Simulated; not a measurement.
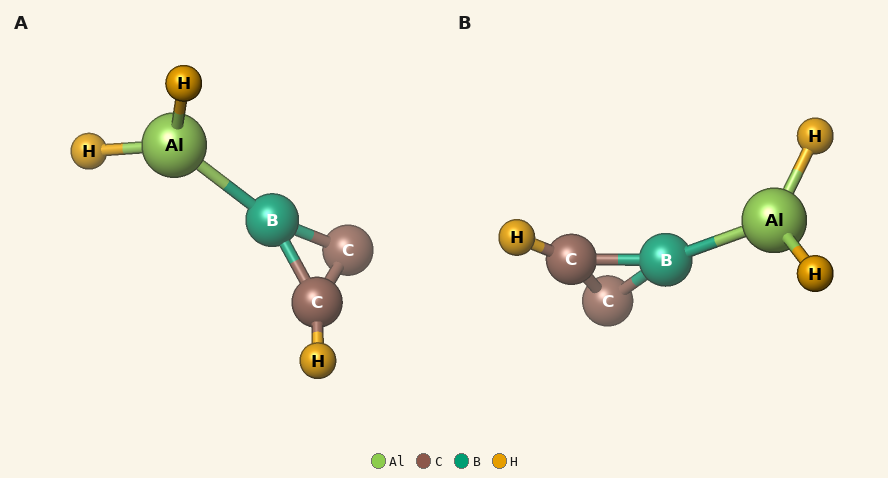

Depth is shown by fading: the farther an atom, the more it takes the colour of the background. State: neutral, doublet. Computed geometry: PBE0-D4/def2-TZVP optimisation. No frequency run is at hand to confirm it as a minimum.

Question: How are A and B related: the same structure turned, mirror images, conformers, diastereomers or constitutional isomers?

Answer: They are the same structure, C2H3AlB, seen from two directions. With point group Cs it is achiral, so its mirror image would be the same too.

Time and hardware: the PBE0-D4/def2-TZVP run behind this (7 atoms in its input) took 27 s (wall time) on 2 threads of Arm Neoverse V1. The host was shared, and the program was a development build.
